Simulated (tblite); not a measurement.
## CH9B2NSi: geometry relaxation (part 1 of 2)

- system: CH9B2NSi
- method: GFN2-xTB geometry optimisation, gas phase (tblite 0.8.0)

It belongs to a series of runs on one base structure; here: H on B replaced by NHSiH3.

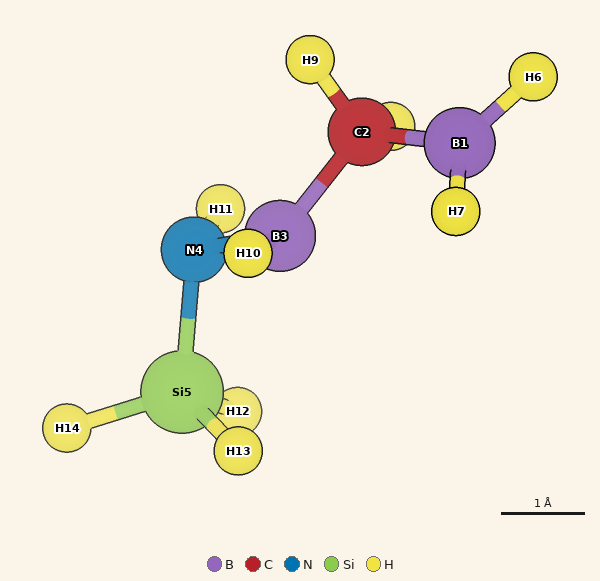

Fig. 1: The structure as given in the input (ball-and-stick view, seen at a tilt; atoms are numbered from 1 in the order of the input). Bond lengths as drawn: B–C 1.56 to 1.61 Å, B–H 1.19 to 1.20 Å, B–N 1.51 Å, C–H 1.09 to 1.12 Å, H–N 1.05 Å, H–Si 1.47 to 1.48 Å and N–Si 1.79 Å.

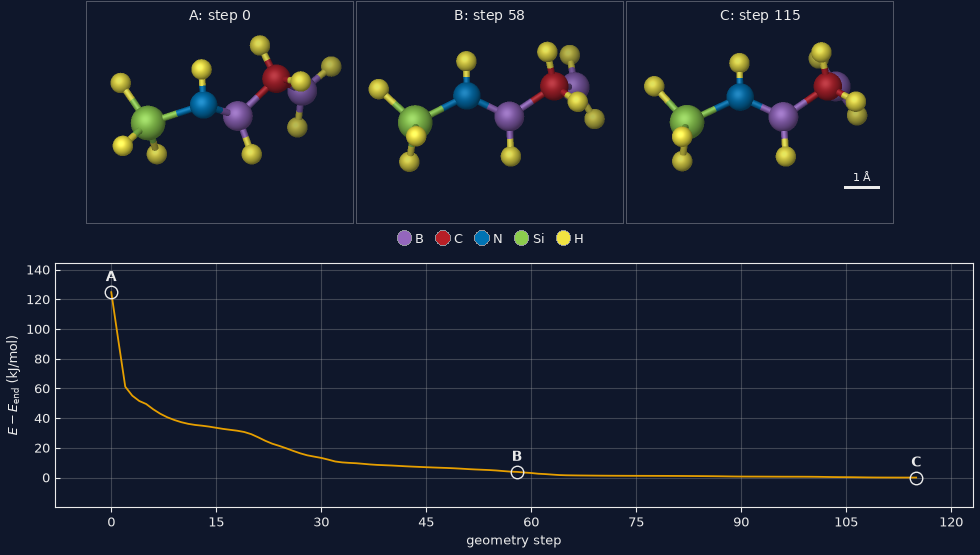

Fig. 2: Frames of the relaxation (ball-and-stick view, seen at a tilt) above the curves, on which the letters mark them (steps are counted from 0).

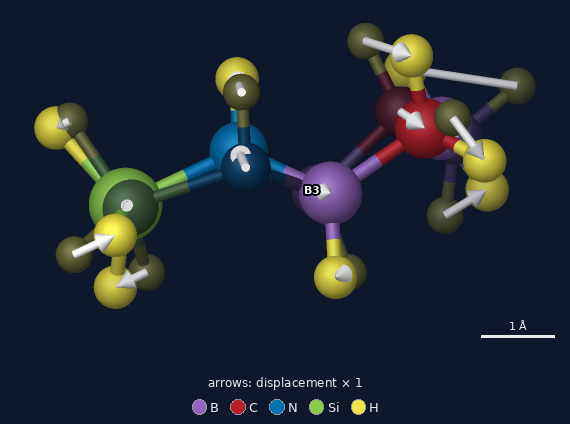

Fig. 3: Start (faint) and end (solid) with the displacements as white arrows, at true length (ball-and-stick view, seen at a tilt). The two geometries are laid on each other by the best rigid fit. The largest move after the best rigid fit is that of H6, 1.56 Å. By element the largest moves are H 1.56 Å, N 0.91 Å, C 0.53 Å, B 0.29 Å, Si 0.15 Å. Among the contacts that change: B3–N4 1.514 → 1.397 Å, N4–Si5 1.786 → 1.743 Å, N4–H11 1.049 → 1.010 Å, C2–H9 1.118 → 1.088 Å. Among the angles that change: B3–N4–Si5 110.0° → 129.3°, Si5–N4–H11 105.9° → 114.9°, C2–B3–H10 113.6° → 121.7°. The energy falls by 124.9 kJ/mol in 115 geometry steps. The largest force component goes from 2.9 to 0.009 eV/Å. (Atoms are counted from 1 in the order of the input.)

The input that produced these results follows, with the program's output.

## Input
```
{"job": {"kind": "relax", "xc": "GFN2-xTB", "basis": "xTB"}, "charge": 0, "multiplicity": 1}
B     -2.580400     0.411100    -0.051600
C     -1.461700    -0.522100     0.514600
B     -0.084100     0.284400     0.698200
N      1.167600    -0.520600     0.974700
Si     2.541700     0.152800     0.053000
H     -3.677800     0.004500    -0.317900
H     -2.408700     1.588600    -0.076100
H     -1.269100    -1.371500    -0.141500
H     -1.745200    -0.830700     1.550900
H     -0.196200     1.283500     1.344100
H      1.036000    -1.498800     0.619400
H      2.836500    -0.715700    -1.108000
H      2.064500     1.493100    -0.370000
H      3.776300     0.241100     0.848200
```

The first line tells a small driver script what to run in tblite; the rest is the geometry in Å.

Launched with:
```bash
OMP_NUM_THREADS=1 python <driver script> task.json out
```

## What the program printed
```
step      E/eV     max force
  0    -376.65289    3.396
  1    -376.98592    2.402
  2    -377.31269    1.510
  3    -377.37531    0.658
  4    -377.41248    0.547
  5    -377.43385    0.601
  6    -377.47057    0.548
  7    -377.50147    0.527
  8    -377.52604    0.484
  9    -377.54496    0.376
 10    -377.56041    0.287
 11    -377.57199    0.296
 12    -377.57979    0.231
 13    -377.58506    0.208
 14    -377.59149    0.232
 15    -377.59963    0.311
 16    -377.60744    0.231
 17    -377.61375    0.239
 18    -377.62001    0.226
 19    -377.62887    0.369
 20    -377.64397    0.496
 21    -377.66619    0.531
 22    -377.69014    0.504
 23    -377.71056    0.278
 24    -377.72584    0.320
 25    -377.74265    0.324
 26    -377.76091    0.392
 27    -377.77774    0.344
 28    -377.79161    0.317
 29    -377.80090    0.464
 30    -377.80986    0.424
 31    -377.82167    0.298
 32    -377.83469    0.170
 33    -377.84110    0.138
 34    -377.84440    0.156
 35    -377.84694    0.165
 36    -377.85110    0.140
 37    -377.85541    0.159
 38    -377.85860    0.132
 39    -377.86072    0.122
 40    -377.86275    0.111
 41    -377.86532    0.116
 42    -377.86811    0.154
 43    -377.87050    0.145
 44    -377.87257    0.091
 45    -377.87466    0.114
 46    -377.87663    0.112
 47    -377.87842    0.096
 48    -377.88007    0.132
 49    -377.88223    0.142
 50    -377.88493    0.131
 51    -377.88791    0.133
 52    -377.89038    0.153
 53    -377.89245    0.113
 54    -377.89451    0.115
 55    -377.89751    0.159
 56    -377.90151    0.213
 57    -377.90545    0.218
 58    -377.90735    0.210
 59    -377.91186    0.166
 60    -377.91506    0.184
 61    -377.92018    0.169
 62    -377.92268    0.144
 63    -377.92619    0.119
 64    -377.92944    0.104
 65    -377.93095    0.123
 66    -377.93172    0.115
 67    -377.93236    0.052
 68    -377.93280    0.047
 69    -377.93330    0.044
 70    -377.93372    0.049
 71    -377.93404    0.063
 72    -377.93427    0.047
 73    -377.93449    0.042
 74    -377.93465    0.040
 75    -377.93478    0.032
 76    -377.93490    0.028
 77    -377.93502    0.025
 78    -377.93516    0.027
 79    -377.93531    0.036
 80    -377.93549    0.038
 81    -377.93571    0.031
 82    -377.93600    0.041
 83    -377.93634    0.043
 84    -377.93671    0.047
 85    -377.93709    0.056
 86    -377.93752    0.059
 87    -377.93809    0.077
 88    -377.93882    0.091
 89    -377.93951    0.072
 90    -377.93991    0.039
 91    -377.94008    0.032
 92    -377.94018    0.035
 93    -377.94032    0.036
 94    -377.94052    0.038
 95    -377.94074    0.032
 96    -377.94089    0.020
 97    -377.94096    0.021
 98    -377.94102    0.022
 99    -377.94112    0.029
100    -377.94135    0.038
101    -377.94180    0.058
102    -377.94254    0.072
103    -377.94329    0.064
104    -377.94382    0.055
105    -377.94415    0.051
106    -377.94454    0.064
107    -377.94522    0.080
108    -377.94585    0.088
109    -377.94630    0.060
110    -377.94657    0.038
111    -377.94671    0.038
112    -377.94682    0.027
113    -377.94688    0.024
114    -377.94691    0.013
115    -377.94693    0.010
```

## Trajectory as extended XYZ (Å, eV, eV/Å), 34 of the 116 frames kept, from step=0 to step=115
```
14
Properties=species:S:1:pos:R:3:forces:R:3 step=0 energy=-376.65289
B    -2.5804    0.4111   -0.0516   -1.0070   0.2940   0.1390
C    -1.4617   -0.5221    0.5146    0.9130   0.8070  -0.2450
B    -0.0841    0.2844    0.6982    0.6990  -1.5920   2.9170
N     1.1676   -0.5206    0.9747   -1.0270   0.4810  -2.7110
Si    2.5417    0.1528    0.0530   -0.3640   0.1470   0.3820
H    -3.6778    0.0045   -0.3179    0.6010   0.1070  -0.0280
H    -2.4087    1.5886   -0.0761   -0.1130  -0.4300  -0.1120
H    -1.2691   -1.3715   -0.1415   -0.4730  -0.4440   0.4110
H    -1.7452   -0.8307    1.5509    0.1410  -0.1210  -0.9270
H    -0.1962    1.2835    1.3441    0.4860  -0.0580  -0.8200
H     1.0360   -1.4988    0.6194    0.0900   0.9860   0.8530
H     2.8365   -0.7157   -1.1080   -0.1050   0.1420   0.1000
H     2.0645    1.4931   -0.3700    0.3970  -0.2730  -0.0350
H     3.7763    0.2411    0.8482   -0.2390  -0.0470   0.0750
14
Properties=species:S:1:pos:R:3:forces:R:3 step=3 energy=-377.37531
B    -2.6062    0.4230   -0.0307    0.2980  -0.0860   0.1510
C    -1.4293   -0.4865    0.4971   -0.3720  -0.2400   0.0820
B    -0.0811    0.2107    0.8712   -0.2140   0.0260   0.1750
N     1.1380   -0.4864    0.8231   -0.0580   0.1640  -0.1320
Si    2.5359    0.1660    0.0594    0.4730   0.1730  -0.4240
H    -3.6545    0.0023   -0.3242   -0.0050  -0.1610  -0.0810
H    -2.4198    1.5710   -0.0845   -0.1180   0.1960  -0.0370
H    -1.3014   -1.3922   -0.1098   -0.1320   0.0150   0.1430
H    -1.7426   -0.8402    1.4892   -0.3260  -0.1830  -0.1000
H    -0.1549    1.2871    1.2960    0.3650   0.3790   0.0250
H     1.0360   -1.4690    0.6627   -0.0270  -0.5010   0.0090
H     2.8281   -0.7036   -1.0966   -0.0100   0.0600   0.0450
H     2.0931    1.4810   -0.3737    0.2050   0.2120  -0.1000
H     3.7580    0.2363    0.8587   -0.0780  -0.0530   0.2440
14
Properties=species:S:1:pos:R:3:forces:R:3 step=7 energy=-377.50147
B    -2.5945    0.4265   -0.0168   -0.1640   0.0670  -0.0700
C    -1.4623   -0.5059    0.5362    0.1810   0.1790   0.3100
B    -0.0959    0.2087    0.9186    0.2380   0.0100  -0.2330
N     1.1271   -0.4843    0.7433    0.0620   0.0800  -0.1160
Si    2.5732    0.1942    0.0162   -0.3810  -0.1090   0.3480
H    -3.6306   -0.0263   -0.3395    0.0870  -0.0130  -0.0520
H    -2.4473    1.5918   -0.0896   -0.0290  -0.1590   0.0330
H    -1.3330   -1.4036   -0.0840    0.0030   0.1430   0.0900
H    -1.8352   -0.8963    1.4838   -0.2870  -0.1330   0.1470
H    -0.0708    1.3404    1.2842    0.0560  -0.3960  -0.1520
H     1.0417   -1.4980    0.6767    0.0720   0.3630  -0.1170
H     2.8358   -0.7017   -1.1083    0.1370  -0.0010  -0.1330
H     2.1502    1.5300   -0.3999    0.2220  -0.0040  -0.0390
H     3.7411    0.2239    0.9170   -0.1970  -0.0270  -0.0140
14
Properties=species:S:1:pos:R:3:forces:R:3 step=10 energy=-377.56041
B    -2.5975    0.4291   -0.0128    0.0980  -0.1240   0.1400
C    -1.4736   -0.5030    0.5940   -0.1550   0.0200   0.0280
B    -0.0845    0.2099    0.9085   -0.2650  -0.0840   0.0720
N     1.1234   -0.4758    0.6996   -0.0390   0.0470   0.0670
Si    2.5655    0.1997    0.0167    0.2040   0.0160  -0.1810
H    -3.6098   -0.0464   -0.3560   -0.0370  -0.0390  -0.0820
H    -2.4661    1.5901   -0.0887    0.0180  -0.0420   0.0030
H    -1.3482   -1.3871   -0.0566    0.0500   0.2120   0.1650
H    -1.9202   -0.9401    1.5002    0.1020   0.1520  -0.0260
H    -0.0176    1.3309    1.2635   -0.0560  -0.1060  -0.1190
H     1.0534   -1.4823    0.6645    0.0180  -0.0450  -0.1860
H     2.8569   -0.6960   -1.1261    0.0710   0.1830   0.1200
H     2.2102    1.5573   -0.4192    0.1660  -0.1570   0.0260
H     3.7075    0.2131    0.9503   -0.1760  -0.0350  -0.0250
14
Properties=species:S:1:pos:R:3:forces:R:3 step=14 energy=-377.59149
B    -2.6024    0.4201    0.0045   -0.1360   0.0610  -0.0500
C    -1.4975   -0.4956    0.6328    0.0990   0.0010  -0.0020
B    -0.1028    0.1971    0.9165    0.1360   0.0680   0.0500
N     1.1139   -0.4678    0.6776   -0.0020  -0.0710  -0.0860
Si    2.5742    0.2007    0.0022   -0.1410  -0.0290   0.1820
H    -3.5992   -0.0638   -0.3785   -0.0120  -0.0200  -0.0330
H    -2.4726    1.5794   -0.0864    0.0060  -0.0030   0.0190
H    -1.3479   -1.3579   -0.0220   -0.0250  -0.1640  -0.0300
H    -1.9529   -0.9406    1.5205    0.0550   0.0510   0.1750
H    -0.0031    1.3189    1.2337   -0.1190   0.1050  -0.0010
H     1.0633   -1.4768    0.6211   -0.0340   0.0080  -0.1460
H     2.8870   -0.6694   -1.1279    0.1060  -0.0560  -0.1270
H     2.2725    1.5560   -0.4300    0.0360   0.0980  -0.0530
H     3.6669    0.1992    0.9737    0.0310  -0.0490   0.1010
14
Properties=species:S:1:pos:R:3:forces:R:3 step=17 energy=-377.61375
B    -2.6231    0.4155    0.0151    0.1110  -0.0590  -0.0330
C    -1.5119   -0.4944    0.6587    0.1470  -0.0020   0.0160
B    -0.1074    0.1973    0.9271    0.0710   0.0780  -0.1220
N     1.1022   -0.4755    0.6592    0.0050   0.0490  -0.1710
Si    2.5723    0.1975    0.0057    0.0310   0.0210   0.0670
H    -3.5974   -0.0820   -0.4046   -0.0280   0.0180  -0.0010
H    -2.4745    1.5718   -0.0803   -0.0770   0.0090   0.0280
H    -1.3482   -1.3597    0.0044   -0.1560  -0.1220   0.1330
H    -1.9526   -0.9169    1.5704    0.0880   0.0320  -0.0400
H    -0.0237    1.3350    1.2119   -0.0030  -0.0790   0.0400
H     1.0619   -1.4826    0.5469   -0.1590   0.1020  -0.0330
H     2.9326   -0.6487   -1.1425    0.0030   0.0060   0.0560
H     2.3298    1.5650   -0.4454   -0.0130  -0.0060   0.0190
H     3.6392    0.1771    1.0116   -0.0200  -0.0480   0.0420
14
Properties=species:S:1:pos:R:3:forces:R:3 step=21 energy=-377.66619
B    -2.6235    0.3834    0.0214    0.0140   0.0020   0.0160
C    -1.4962   -0.4963    0.7061   -0.4710  -0.1430  -0.1990
B    -0.0949    0.2191    0.8967   -0.3310  -0.1880  -0.2940
N     1.0756   -0.4606    0.5332    0.0300   0.1710   0.0150
Si    2.5969    0.2043    0.0267    0.3040   0.0130  -0.3300
H    -3.5894   -0.1104   -0.4533    0.2720   0.0130   0.1410
H    -2.5157    1.5520   -0.0530   -0.0320  -0.1220   0.0580
H    -1.4159   -1.4276    0.1247    0.1330   0.0360   0.1320
H    -1.9069   -0.8451    1.6622    0.0370   0.1860   0.0100
H    -0.0604    1.3489    1.1885    0.2170   0.0530   0.1160
H     0.9818   -1.4544    0.3710   -0.0390   0.0380  -0.0690
H     3.0292   -0.6012   -1.1403   -0.0460   0.0190   0.2320
H     2.4443    1.5803   -0.4642   -0.0400  -0.0970   0.1880
H     3.5744    0.1070    1.1183   -0.0480   0.0190  -0.0160
14
Properties=species:S:1:pos:R:3:forces:R:3 step=24 energy=-377.72584
B    -2.6235    0.3487    0.0290   -0.1860   0.0730   0.0400
C    -1.5223   -0.5096    0.7415    0.0260  -0.0130  -0.0140
B    -0.1179    0.2269    0.8149   -0.0330   0.0560   0.0230
N     1.0537   -0.4232    0.4017   -0.1140   0.0270  -0.1130
Si    2.6432    0.2067    0.0283   -0.2310  -0.0630   0.1460
H    -3.5519   -0.1406   -0.4900    0.0220  -0.1700  -0.0370
H    -2.5619    1.5144   -0.0139    0.0590   0.0860   0.0960
H    -1.4707   -1.4912    0.2708    0.1150  -0.1980  -0.0700
H    -1.8549   -0.7411    1.7591   -0.0670   0.2490   0.0050
H    -0.0742    1.3443    1.1740    0.1660  -0.0660  -0.0020
H     0.8974   -1.3997    0.1733    0.2420   0.1390  -0.0720
H     3.1302   -0.5540   -1.1129    0.1000  -0.2900  -0.0910
H     2.5604    1.5813   -0.4559   -0.0600   0.1080   0.1960
H     3.4917    0.0367    1.2180   -0.0380   0.0620  -0.1050
14
Properties=species:S:1:pos:R:3:forces:R:3 step=28 energy=-377.79161
B    -2.6556    0.3235    0.0523    0.1240  -0.1460  -0.0650
C    -1.5480   -0.5279    0.7693    0.1800   0.1240  -0.0470
B    -0.1531    0.2318    0.7498    0.2440  -0.0050   0.0240
N     1.0087   -0.3679    0.2509    0.0380  -0.0210  -0.0310
Si    2.6442    0.1949    0.0321    0.0520   0.0580  -0.1560
H    -3.5114   -0.2108   -0.5366   -0.0870   0.0000  -0.0820
H    -2.5950    1.4947    0.0505   -0.1050  -0.0790   0.1220
H    -1.4926   -1.5650    0.4064   -0.0670   0.2310   0.1280
H    -1.8270   -0.5817    1.8262   -0.0860   0.0140  -0.0270
H    -0.0381    1.3204    1.1576   -0.0850   0.1120   0.0490
H     0.8826   -1.3259   -0.0273    0.0170  -0.2660  -0.1710
H     3.2343   -0.5729   -1.0825   -0.1250  -0.0550   0.1830
H     2.6520    1.5960   -0.3870   -0.0730   0.0270   0.1230
H     3.3985   -0.0097    1.2761   -0.0290   0.0050  -0.0500
14
Properties=species:S:1:pos:R:3:forces:R:3 step=31 energy=-377.82167
B    -2.6530    0.2997    0.0526   -0.0070   0.0150  -0.1580
C    -1.5290   -0.5219    0.7845   -0.1650   0.1860  -0.1650
B    -0.1354    0.2366    0.7353    0.0480  -0.1430  -0.0760
N     0.9984   -0.3544    0.1679    0.0870  -0.0730   0.0920
Si    2.6426    0.1971    0.0230    0.1430   0.0570   0.0310
H    -3.5054   -0.2406   -0.5645    0.2060   0.1240   0.1180
H    -2.6241    1.4797    0.0915   -0.1240  -0.2590   0.0590
H    -1.5144   -1.5716    0.4768    0.1410   0.0850   0.0130
H    -1.8297   -0.5200    1.8314   -0.0550   0.0480   0.1900
H    -0.0232    1.3201    1.1563   -0.0200   0.0920   0.0440
H     0.8806   -1.3143   -0.1157   -0.0580  -0.1280  -0.1550
H     3.2575   -0.5956   -1.0502   -0.0740  -0.0340   0.0510
H     2.6753    1.6107   -0.3425   -0.0650   0.0190   0.0380
H     3.3592   -0.0260    1.2914   -0.0560   0.0100  -0.0830
14
Properties=species:S:1:pos:R:3:forces:R:3 step=35 energy=-377.84694
B    -2.6561    0.2759    0.0430    0.0570   0.0260   0.0490
C    -1.5341   -0.5024    0.8019    0.0650  -0.0240  -0.0400
B    -0.1270    0.2321    0.6999   -0.0130  -0.0160   0.0510
N     0.9956   -0.3567    0.1026   -0.0250  -0.0360   0.0520
Si    2.6464    0.1973    0.0210    0.0000  -0.0060   0.0000
H    -3.4774   -0.2653   -0.5898    0.0340  -0.0290  -0.0710
H    -2.6692    1.4392    0.1441   -0.1400   0.0870  -0.0130
H    -1.5080   -1.5655    0.5583    0.0660  -0.0210  -0.0010
H    -1.8194   -0.4259    1.8556    0.0170   0.0190   0.0240
H    -0.0175    1.3110    1.1509    0.0890  -0.0310  -0.0510
H     0.8731   -1.2965   -0.2503   -0.0800   0.0250  -0.0300
H     3.2880   -0.6202   -1.0147   -0.0570   0.0300  -0.0190
H     2.6983    1.6232   -0.2886   -0.0570  -0.0040  -0.0460
H     3.3065   -0.0466    1.3041    0.0430  -0.0200   0.0970
14
Properties=species:S:1:pos:R:3:forces:R:3 step=38 energy=-377.85860
B    -2.6469    0.2764    0.0404   -0.0320  -0.0080   0.0480
C    -1.5236   -0.4952    0.8062   -0.0260  -0.0070  -0.0360
B    -0.1176    0.2242    0.7008    0.0500   0.0330  -0.0130
N     0.9953   -0.3695    0.0949   -0.0010   0.0270   0.0010
Si    2.6428    0.1980    0.0293    0.0450  -0.0790  -0.0080
H    -3.4469   -0.2755   -0.6094    0.0320  -0.0590  -0.1110
H    -2.7279    1.4380    0.1632   -0.0140   0.0040   0.0200
H    -1.4828   -1.5635    0.5837   -0.0330   0.0350  -0.0130
H    -1.8150   -0.3899    1.8551    0.0230  -0.0270   0.0590
H     0.0137    1.2997    1.1385    0.0680   0.0980   0.0570
H     0.8524   -1.2872   -0.3021   -0.0140  -0.0330   0.0010
H     3.2765   -0.6328   -1.0076   -0.0530   0.1120   0.0380
H     2.6807    1.6309   -0.2762   -0.0320  -0.1140  -0.0260
H     3.2986   -0.0542    1.3209   -0.0140   0.0190  -0.0200
14
Properties=species:S:1:pos:R:3:forces:R:3 step=42 energy=-377.86811
B    -2.6538    0.2766    0.0463   -0.0270  -0.0150  -0.0750
C    -1.5231   -0.4851    0.8138    0.0060   0.0640   0.0740
B    -0.1069    0.2312    0.7082   -0.0600   0.0510  -0.0080
N     0.9948   -0.3794    0.0985   -0.0430  -0.0070  -0.0150
Si    2.6436    0.1852    0.0404   -0.1000   0.0140   0.0280
H    -3.4147   -0.2907   -0.6469    0.0960   0.0290  -0.0050
H    -2.7662    1.4393    0.1730   -0.0030  -0.1090   0.0430
H    -1.4752   -1.5530    0.5863   -0.0280   0.0670  -0.0150
H    -1.8101   -0.3918    1.8686    0.0620  -0.0070  -0.0420
H     0.0490    1.3126    1.1387    0.0020  -0.0520   0.0350
H     0.8356   -1.2875   -0.3193    0.0170   0.0400   0.0680
H     3.2632   -0.6102   -1.0123    0.0830  -0.0860  -0.0970
H     2.6692    1.6077   -0.2904   -0.0130   0.0130   0.0070
H     3.2939   -0.0554    1.3332    0.0080  -0.0010   0.0030
14
Properties=species:S:1:pos:R:3:forces:R:3 step=45 energy=-377.87466
B    -2.6598    0.2665    0.0419    0.1070   0.0100   0.0370
C    -1.5231   -0.4651    0.8271   -0.0120  -0.0500  -0.0300
B    -0.1053    0.2421    0.6965   -0.0150  -0.0190   0.0310
N     0.9839   -0.3796    0.0751   -0.0460   0.0680   0.0080
Si    2.6340    0.1736    0.0457    0.0420  -0.0330  -0.1000
H    -3.3679   -0.3116   -0.6879    0.0120  -0.0020  -0.0780
H    -2.8117    1.4158    0.2066   -0.0550  -0.0070   0.0040
H    -1.4706   -1.5355    0.6137   -0.0020   0.0430  -0.0130
H    -1.7968   -0.3580    1.8802    0.0420   0.0180   0.0410
H     0.0870    1.3083    1.1457   -0.0510  -0.0030   0.0300
H     0.8254   -1.2748   -0.3638   -0.0540  -0.0500   0.0540
H     3.2701   -0.6166   -1.0110    0.0210  -0.0220   0.0080
H     2.6602    1.5951   -0.2748    0.0020   0.0820  -0.0200
H     3.2739   -0.0606    1.3429    0.0090  -0.0350   0.0270
```

Timing: the GFN2-xTB geometry optimisation behind this (14 atoms in its input) took 0.97 s of wall time on one thread of Arm Neoverse N1, with a peak memory of 0.18 GiB. The host was shared, so the time is rough.
